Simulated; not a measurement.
# Mg on the K site in KBr: how the atoms around it move

Mg on the K site in KBr, a crystal with space group Fm3̄m: charge state +1, in a supercell of 64 atoms. The atoms were relaxed with PBE.

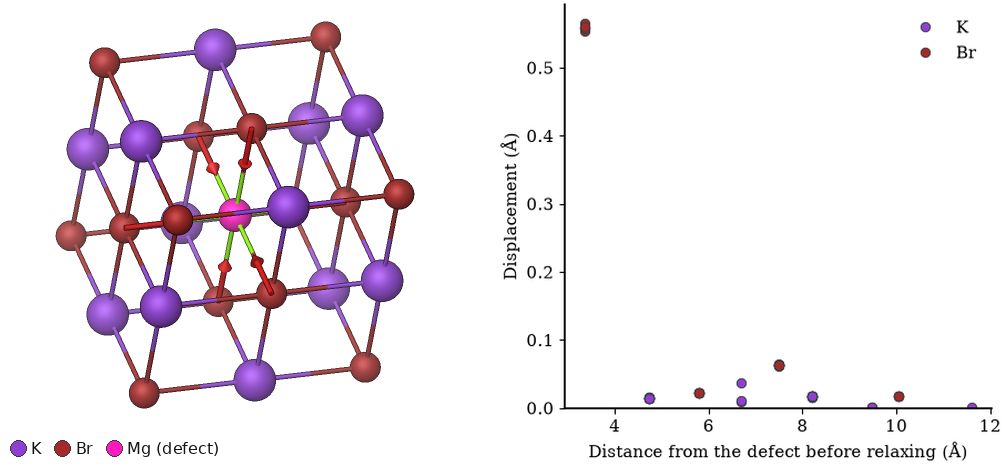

Left: the surroundings of the defect before relaxing, with arrows 3 times as long as the displacements. Right: how far each other atom moves.

The nearest neighbours of the Mg atom are six Br. Their distance from it shrinks from 3.35 to 2.79 Å on average. The largest displacement of another atom is 0.56 Å; beyond 6.7 Å, half the shortest distance between a defect and its periodic image, no atom moves by more than 0.07 Å.

The run (relaxation of atoms, PBE, K31MgBr32, 64 atoms, charge +1, k-mesh 1×1×1, cutoff 420 eV) took 1.9 min on 4 threads of Arm Neoverse V1, shared host.
